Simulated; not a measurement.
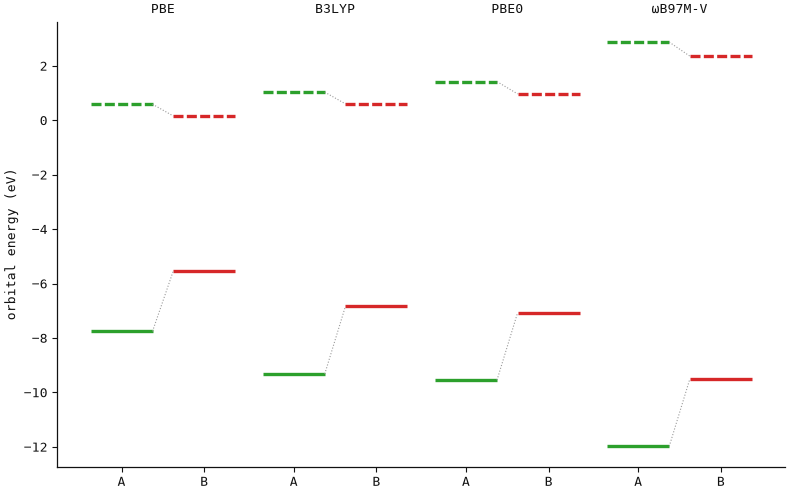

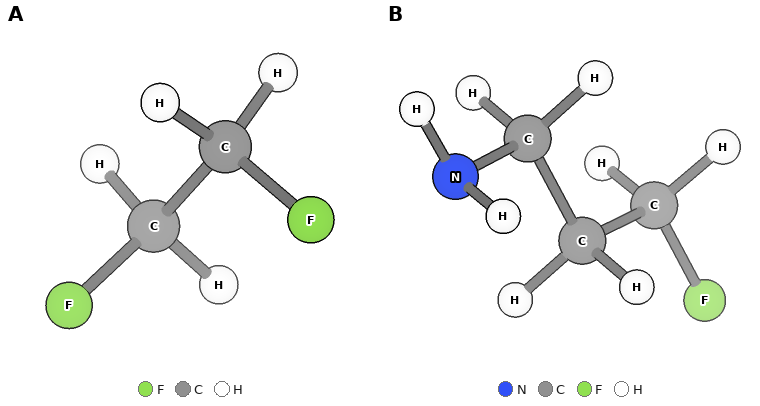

One change: A, C₂H₄F₂ (SMILES FCCF), becomes B, C₃H₈FN (SMILES NCCCF). F on C is replaced by CH₄N (bound through C). HOMO (solid) and LUMO (dashed) computed in def2-TZVPP at PBE0-D4/def2-TZVP geometries, both minima by their frequencies, gas phase. Empty levels above zero depend strongly on the basis.

Q: What does the change do to HOMO and LUMO?

A: PBE: the HOMO rises by 2.21 eV, the LUMO falls by 0.43 eV, and the separation goes from 8.35 to 5.71 eV. B3LYP: the HOMO rises by 2.48 eV, the LUMO falls by 0.43 eV, and the separation goes from 10.36 to 7.44 eV. PBE0: the HOMO rises by 2.48 eV, the LUMO falls by 0.45 eV, and the separation goes from 10.97 to 8.03 eV. ωB97M-V: the HOMO rises by 2.48 eV, the LUMO falls by 0.52 eV, and the separation goes from 14.86 to 11.86 eV.

Q: Do the functionals agree on the effect?

A: They agree on the direction for both levels; the HOMO shift lies between 2.21 and 2.48 eV and the LUMO shift between −0.52 and −0.43 eV, while the separations themselves differ by up to 6.5 eV between functionals.

Known limits of this run: one conformer of each flexible molecule.
